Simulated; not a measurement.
**BiBr3: geometry relaxation (part 1 of 2)**

BiBr3 (C2/m, 8 atoms in the cell), computed with DFT PBEsol, scalar-relativistic, plane waves, PAW, no spin polarisation.

The structure was built on a prototype by a generator; it need not be a known phase. It belongs to a series of runs on one base structure; here: Gd -> Bi on all its sites, cell and atoms relaxed. Figures and captions count atoms from 1; the log counts them from 0 in places.

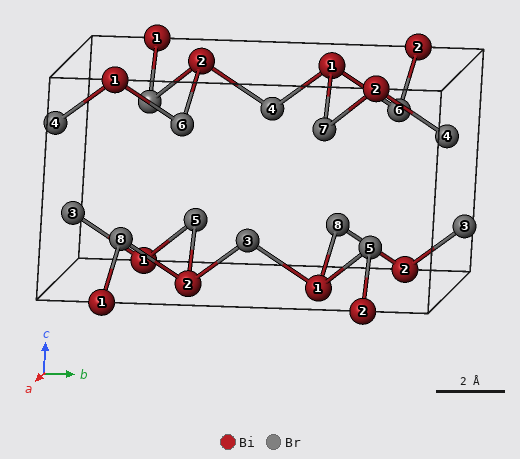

The structure as given in the input (ball-and-stick view of the cell 2 times as large as that of the calculation, set on its symmetry axes, seen slightly off an axis; atoms are numbered from 1 in the order of the input). An atom can appear more than once, as a periodic image.

The input:
```yaml
crystal:
  lattice:
    - [3.3964721135, -5.8725762168, 0.011910726]
    - [3.3964721135, 5.8725762168, 0.011910726]
    - [-2.1879572408, 0.0, 6.2682765647]
  atoms:
    - { symbol: Bi, position: [0.8334474209, 0.1665525791, 0.0] }
    - { symbol: Bi, position: [0.1665525791, 0.8334474209, 0.0] }
    - { symbol: Br, position: [0.2109270908, 0.2109270908, 0.2432791722] }
    - { symbol: Br, position: [0.7890729092, 0.7890729092, 0.7567208278] }
    - { symbol: Br, position: [0.9397927012, 0.5767006705, 0.2402054043] }
    - { symbol: Br, position: [0.4232993295, 0.0602072988, 0.7597945957] }
    - { symbol: Br, position: [0.0602072988, 0.4232993295, 0.7597945957] }
    - { symbol: Br, position: [0.5767006705, 0.9397927012, 0.2402054043] }
basis:
  ecutwfc: 420
kpoints:
  mp_grid: { grid: [4, 4, 4] }
hamiltonian:
  xc: pbesol
scf:
  occupations: { method: gaussian, width: 0.1 }
output:
  forces: true
  stress: true
  eigenvalues: true
relax:
  adjacent_minimum: "off"
  f_tol: 0.05
  max_steps: 50
  cell: { stress_tol: 0.5 }
```

Run on 8 threads of Intel Xeon @ 2.50GHz (Skylake/Cascade Lake), 32 GiB of memory available, shared host.

Launched with:
```bash
dft run input.yaml --threads 8 --pin off --max-ram 14336MiB --backend cpu --events-out ev --progress --plain --runs-dir out
```

What the program printed:
```
Engine: dft, x86_64-unknown-linux-gnu
Pseudopotentials: kind: paw
Pseudopotential: Bi, paw, valence charge 15, recommended cutoff 420 eV (normal), Bi.paw
Pseudopotential: Br, paw, valence charge 7, recommended cutoff 420 eV (normal), Br.paw
Functional definition: PBEsol
  exchange = pbesol_x
  correlation = pbesol_c
Crystal: 8 atoms, lattice volume = 250.361 Å³
Basis set: ecut = 420 eV, 4917 PW (Γ), exchange–correlation on 96×96×90 points (8 copies of the dense FFT grid, shifted against one another)
Bands: 44, of which v1, the nominal top of the filled ones, is band 36 counted from 1 (35 counted from 0)
Symmetry: 4 space group operations
Space group: C2/m (ITA 12), of the structure as read, at distance tolerance 6.3e-5 Å
k-points: 24 of 64
Non-local potential: Bi, projectors of the file, l = 0: 2, l = 1: 2, l = 2: 2, l = 3: 2
Non-local potential: Br, projectors of the file, l = 0: 2, l = 1: 2, l = 2: 2
PAW form: soft (Blöchl's): semilocal exchange-correlation on the pseudo side does not see the compensation charge
PAW frozen core: Bi, regenerated for the run's functional, and the local potential with it (the file was generated under x = pbe(κ = 0.804, μ = 0.2195149727645171), c = pbe(β = 0.06672455060314922))
PAW frozen core: Br, regenerated for the run's functional, and the local potential with it (the file was generated under x = pbe(κ = 0.804, μ = 0.2195149727645171), c = pbe(β = 0.06672455060314922))
PAW one-centre angular grid: Bi, 590 points (default); XC on 64 Gauss nodes
PAW one-centre angular grid: Br, 110 points (default); XC on 64 Gauss nodes
Initial density: superposition of atomic densities (neutral atoms: chi_scale 0, normalization atom), corrected by the library's trained network
Initial wavefunctions: pseudopotential atomic-orbital guess
Functional: x = pbesol(κ = 0.804, μ = 0.12345679012345678), c = pbesol(β = 0.046)
SCF iter   1: F=—  HF=-40906.293187 eV  |F-HF|=—  |Δ(HF+E_count)|=         —  Δρ=3.12e-3  dr2=5.37e-2  ethr=1.77e-3  ⟨swp⟩=12.7  Hψ=5923  notcnv=0
preconditioner: auto → Resta (q_TF=auto, 2.217 Å⁻¹)  ε∞=3.5  [insulator: Δε(μ)=2.794 eV  Ē_g=10.737 eV  σ=0.100 eV  W_gap=1.00  n_scr=44 (ndim 8)  ℏωp=16.9 eV  f_vac=0.085  D(μ)=0.00/eV (n_scr^D=0)  ε∞_Penn≈3.5]
SCF iter   2: F=—  HF=-40906.283062 eV  |F-HF|=—  |Δ(HF+E_count)|=   1.01e-2  Δρ=1.39e-3  dr2=7.84e-3  ethr=7.46e-5  ⟨swp⟩=2.4  Hψ=1806  notcnv=0  defer=2
SCF iter   3: F=—  HF=-40906.282050 eV  |F-HF|=—  |Δ(HF+E_count)|=   1.01e-3  Δρ=3.50e-4  dr2=2.94e-4  ethr=1.09e-5  ⟨swp⟩=2.4  Hψ=1584  notcnv=0  defer=2
SCF iter   4: F=—  HF=-40906.282219 eV  |F-HF|=—  |Δ(HF+E_count)|=   1.69e-4  Δρ=7.05e-5  dr2=2.18e-5  ethr=4.08e-7  ⟨swp⟩=2.2  Hψ=1594  notcnv=0  defer=2
SCF iter   5: F=—  HF=-40906.282098 eV  |F-HF|=—  |Δ(HF+E_count)|=   1.20e-4  Δρ=2.03e-5  dr2=1.97e-6  ethr=3.02e-8  ⟨swp⟩=2.0  Hψ=1632  notcnv=0  defer=2
SCF iter   6: F=—  HF=-40906.282101 eV  |F-HF|=—  |Δ(HF+E_count)|=   2.93e-6  Δρ=4.66e-6  dr2=1.15e-7  ethr=2.73e-9  ⟨swp⟩=2.0  Hψ=1496  notcnv=0  defer=2
SCF iter   7: F=-40906.282102 eV  HF=-40906.282102 eV  |F-HF|=1.04e-8  |Δ(HF+E_count)|=   1.71e-7  Δρ=1.32e-6  dr2=7.28e-9  ethr=1.39e-10  ⟨swp⟩=13.0  Hψ=5261  notcnv=0
SCF 1 converged in 7 iterations: F = -40906.282102 eV  dr2 = 7.28e-9
  greatest PAW one-centre occupation: 0.991 electrons in one spin orbital (limit 2), on the Bi atom at site 1 (counted from 0), in its partial waves of l = 2
relax step   1: F+E_penalty+E_count = -40906.28210153 eV  Δ(F+E_penalty+E_count) = +0.000e0 eV  max|allowed force component| = 2.305e0 eV/Å  Δτ_max = 0.0000 Å  P = +13.683 GPa  Ω = 250.361 Å³  (7 SCF iters, dr2 threshold 1.00e-7 eV, accepted)
Crystal: 8 atoms, lattice volume = 279.151 Å³
Basis set: ecut = 420 eV, 5473 PW (Γ), exchange–correlation on 96×96×90 points (8 copies of the dense FFT grid, shifted against one another)
Initial density: handed on by an earlier stage of this run
Initial wavefunctions: those handed on with the density
iter 1 solved again at ethr=4.90e-4 eV; its pass at ethr=3.10e-3 eV (dr2=3.53e-1 eV) is discarded
SCF iter   1: F=—  HF=-40908.701609 eV  |F-HF|=—  |Δ(HF+E_count)|=         —  Δρ=6.77e-3  dr2=3.40e-1  ethr=4.90e-4  ⟨swp⟩=1.0  Hψ=6466  notcnv=0
preconditioner: auto → Resta (q_TF=auto, 2.177 Å⁻¹)  ε∞=3.8  [insulator: Δε(μ)=2.718 eV  Ē_g=9.643 eV  σ=0.100 eV  W_gap=1.00  n_scr=48 (ndim 8)  ℏωp=16.0 eV  f_vac=0.072  D(μ)=0.00/eV (n_scr^D=0)  ε∞_Penn≈3.8]
SCF iter   2: F=—  HF=-40908.613253 eV  |F-HF|=—  |Δ(HF+E_count)|=   8.84e-2  Δρ=3.59e-3  dr2=5.53e-2  ethr=4.72e-4  ⟨swp⟩=3.7  Hψ=1912  notcnv=0
SCF iter   3: F=—  HF=-40908.596926 eV  |F-HF|=—  |Δ(HF+E_count)|=   1.63e-2  Δρ=1.06e-3  dr2=5.82e-3  ethr=7.69e-5  ⟨swp⟩=2.0  Hψ=1687  notcnv=0
SCF iter   4: F=—  HF=-40908.596255 eV  |F-HF|=—  |Δ(HF+E_count)|=   6.71e-4  Δρ=2.40e-4  dr2=3.24e-4  ethr=8.08e-6  ⟨swp⟩=2.6  Hψ=1718  notcnv=0
SCF iter   5: F=—  HF=-40908.596367 eV  |F-HF|=—  |Δ(HF+E_count)|=   1.12e-4  Δρ=5.46e-5  dr2=1.75e-5  ethr=4.51e-7  ⟨swp⟩=2.0  Hψ=1482  notcnv=0
SCF iter   6: F=—  HF=-40908.596399 eV  |F-HF|=—  |Δ(HF+E_count)|=   3.26e-5  Δρ=1.79e-5  dr2=1.92e-6  ethr=2.43e-8  ⟨swp⟩=2.4  Hψ=1698  notcnv=0
SCF iter   7: F=-40908.596405 eV  HF=-40908.596404 eV  |F-HF|=4.36e-7  |Δ(HF+E_count)|=   4.83e-6  Δρ=6.94e-6  dr2=2.78e-7  ethr=1.11e-9  ⟨swp⟩=10.4  Hψ=5145  notcnv=0
SCF 2 converged in 7 iterations: F = -40908.596405 eV  dr2 = 2.78e-7
  greatest PAW one-centre occupation: 0.990 electrons in one spin orbital (limit 2), on the Bi atom at site 1 (counted from 0), in its partial waves of l = 2
relax step   2: F+E_penalty+E_count = -40908.59640467 eV  Δ(F+E_penalty+E_count) = -2.314e0 eV  max|allowed force component| = 2.248e-1 eV/Å  Δτ_max = 0.1950 Å  P = -0.040 GPa  Ω = 279.151 Å³  energy of the carried Pulay correction = -4.585e-3 eV  (7 SCF iters, dr2 threshold 8.00e-7 eV, accepted)
Crystal: 8 atoms, lattice volume = 299.493 Å³
Basis set: ecut = 420 eV, 5847 PW (Γ), exchange–correlation on 96×96×90 points (8 copies of the dense FFT grid, shifted against one another)
iter 1 solved again at ethr=8.50e-5 eV; its pass at ethr=3.10e-3 eV (dr2=6.12e-2 eV) is discarded
SCF iter   1: F=—  HF=-40908.672046 eV  |F-HF|=—  |Δ(HF+E_count)|=         —  Δρ=3.70e-3  dr2=6.03e-2  ethr=8.50e-5  ⟨swp⟩=2.0  Hψ=6085  notcnv=0
preconditioner: auto → Resta (q_TF=auto, 2.151 Å⁻¹)  ε∞=3.6  [insulator: Δε(μ)=2.751 eV  Ē_g=9.591 eV  σ=0.100 eV  W_gap=1.00  n_scr=56 (ndim 8)  ℏωp=15.5 eV  f_vac=0.103  D(μ)=0.00/eV (n_scr^D=0)  ε∞_Penn≈3.6]
SCF iter   2: F=—  HF=-40908.658007 eV  |F-HF|=—  |Δ(HF+E_count)|=   1.40e-2  Δρ=1.96e-3  dr2=1.25e-2  ethr=8.37e-5  ⟨swp⟩=2.1  Hψ=1503  notcnv=0
SCF iter   3: F=—  HF=-40908.654999 eV  |F-HF|=—  |Δ(HF+E_count)|=   3.01e-3  Δρ=4.44e-4  dr2=1.02e-3  ethr=1.74e-5  ⟨swp⟩=2.7  Hψ=1660  notcnv=0
SCF iter   4: F=—  HF=-40908.655076 eV  |F-HF|=—  |Δ(HF+E_count)|=   7.67e-5  Δρ=1.25e-4  dr2=6.92e-5  ethr=1.42e-6  ⟨swp⟩=2.3  Hψ=1907  notcnv=0
SCF iter   5: F=—  HF=-40908.655036 eV  |F-HF|=—  |Δ(HF+E_count)|=   3.97e-5  Δρ=3.30e-5  dr2=5.15e-6  ethr=9.61e-8  ⟨swp⟩=2.0  Hψ=1517  notcnv=0
SCF iter   6: F=-40908.655048 eV  HF=-40908.655047 eV  |F-HF|=7.20e-7  |Δ(HF+E_count)|=   1.12e-5  Δρ=6.62e-6  dr2=2.66e-7  ethr=1.11e-9  ⟨swp⟩=10.2  Hψ=5346  notcnv=0
SCF 3 converged in 6 iterations: F = -40908.655048 eV  dr2 = 2.66e-7
relax step   3: F+E_penalty+E_count = -40908.65504807 eV  Δ(F+E_penalty+E_count) = -5.864e-2 eV  max|allowed force component| = 3.979e-2 eV/Å  Δτ_max = 0.1351 Å  P = -0.106 GPa  Ω = 299.493 Å³  energy of the carried Pulay correction = -7.537e-3 eV  (6 SCF iters, dr2 threshold 8.00e-7 eV, accepted)
Basis set: ecut = 420 eV, 5847 PW (Γ), exchange–correlation on 100×100×96 points (8 copies of the dense FFT grid, shifted against one another)
Initial wavefunctions: pseudopotential atomic-orbital guess (no wavefunctions were taken with the density)
iter 1 solved again at ethr=1.34e-6 eV; its pass at ethr=3.10e-3 eV (dr2=9.63e-4 eV) is discarded
SCF iter   1: F=—  HF=-40908.641933 eV  |F-HF|=—  |Δ(HF+E_count)|=         —  Δρ=6.39e-4  dr2=4.03e-5  ethr=1.34e-6  ⟨swp⟩=3.1  Hψ=8256  notcnv=0
preconditioner: auto → Resta (q_TF=auto, 2.151 Å⁻¹)  ε∞=3.6  [insulator: Δε(μ)=2.720 eV  Ē_g=9.572 eV  σ=0.100 eV  W_gap=1.00  n_scr=56 (ndim 8)  ℏωp=15.5 eV  f_vac=0.100  D(μ)=0.00/eV (n_scr^D=0)  ε∞_Penn≈3.6]
SCF iter   2: F=—  HF=-40908.655291 eV  |F-HF|=—  |Δ(HF+E_count)|=   1.34e-2  Δρ=3.22e-4  dr2=8.77e-6  ethr=5.60e-8  ⟨swp⟩=2.0  Hψ=1680  notcnv=0
SCF iter   3: F=—  HF=-40908.660056 eV  |F-HF|=—  |Δ(HF+E_count)|=   4.77e-3  Δρ=4.78e-5  dr2=5.81e-7  ethr=1.22e-8  ⟨swp⟩=2.0  Hψ=1680  notcnv=0
SCF iter   4: F=—  HF=-40908.660089 eV  |F-HF|=—  |Δ(HF+E_count)|=   3.28e-5  Δρ=4.65e-6  dr2=6.23e-8  ethr=8.07e-10  ⟨swp⟩=2.0  Hψ=1514  notcnv=0
SCF iter   5: F=—  HF=-40908.660090 eV  |F-HF|=—  |Δ(HF+E_count)|=   6.90e-7  Δρ=1.25e-6  dr2=1.45e-8  ethr=1.11e-11  ⟨swp⟩=10.1  Hψ=5164  notcnv=0
SCF iter   6: F=-40908.660090 eV  HF=-40908.660090 eV  |F-HF|=2.34e-9  |Δ(HF+E_count)|=   4.29e-8  Δρ=3.84e-7  dr2=1.05e-9  ethr=1.11e-11  ⟨swp⟩=5.8  Hψ=3866  notcnv=0
SCF 4 converged in 6 iterations: F = -40908.660090 eV  dr2 = 1.05e-9
relax step   4: F+E_penalty+E_count = -40908.66008971 eV  Δ(F+E_penalty+E_count) = -5.042e-3 eV  max|allowed force component| = 4.017e-2 eV/Å  Δτ_max = 0.0000 Å  P = -0.106 GPa  Ω = 299.493 Å³  stress off target by 1.83e-1 GPa  SCF on the basis re-selected at this cell (its energy is not comparable with the rows above)  (6 SCF iters)
```

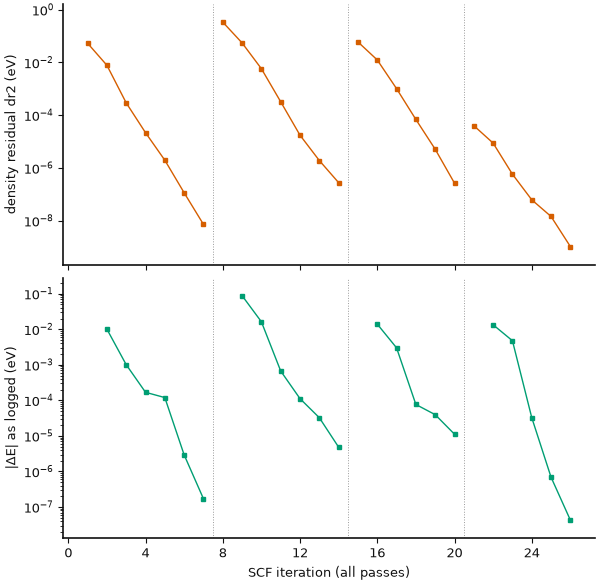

Convergence of the self-consistent field: density residual dr2 and size of the energy change against the SCF iteration. The dotted lines part the SCF passes of the relaxation: geometry steps, rejected trials and re-solves on a re-selected basis. The passes take 7, 7, 6 and 6 iterations.

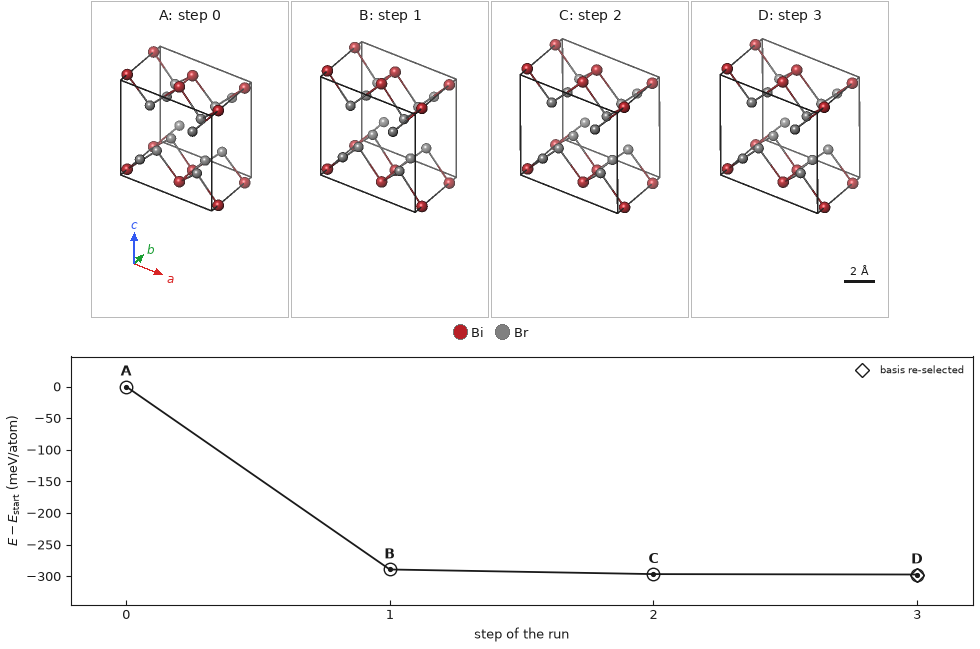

Frames of the relaxation (ball-and-stick view of the cell 2 times as large as that of the calculation, set on its symmetry axes, seen slightly off an axis) above the curves, on which the letters mark them (the first geometry is step 0 here and step 1 in the log).

The PBEsol cell relaxation behind this (8 atoms in its input) needed 19 s of wall time on 8 threads of Intel Xeon Platinum 8259CL (Skylake/Cascade Lake). The machine was shared, and the program was a development build.
